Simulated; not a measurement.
# Br on Hf(0001): the work function

The potential energy of an electron, averaged over planes parallel to the surface, for a clean slab of Hf(0001) and one with Br on its upper face (PBE). Zero is each slab's Fermi level.

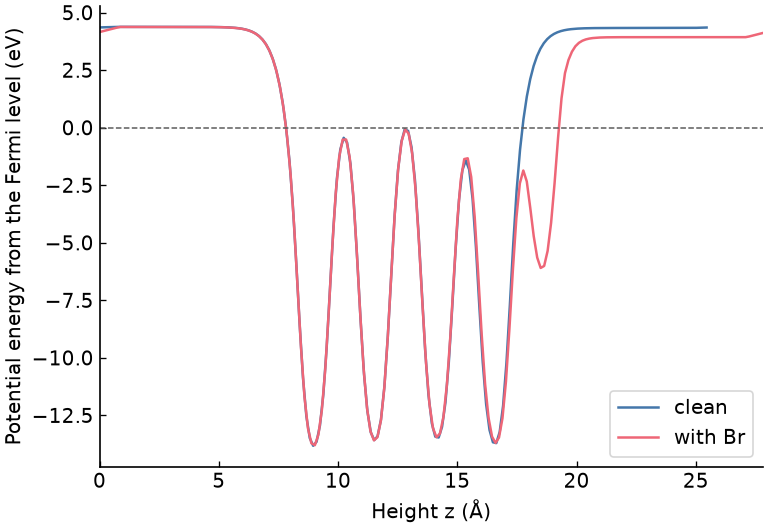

There is one Br atom to 17.7 Å² of surface. Br lowers the work function of the covered face from 4.33 to 3.93 eV; the bare lower face of the same slab stays at 4.38 eV. A drop means that the layer carries a dipole with its positive end outwards, of 0.04 e Å for each adsorbate. The slopes at the cell's edges are the counter-step of the dipole correction.

Unless a measurement is named, the values are calculated.

Wall times of the underlying runs (PBE, cutoff 420 eV), all on 4 threads of Arm Neoverse V1, shared host:

| run | formula | atoms | k-mesh | wall time |
| --- | --- | --- | --- | --- |
| relaxation of atoms | Hf | 4 | 12×12×1 | 35 s |
| relaxation of atoms and DOS | Hf8Br | 18 | 6×6×1 | 14 min |
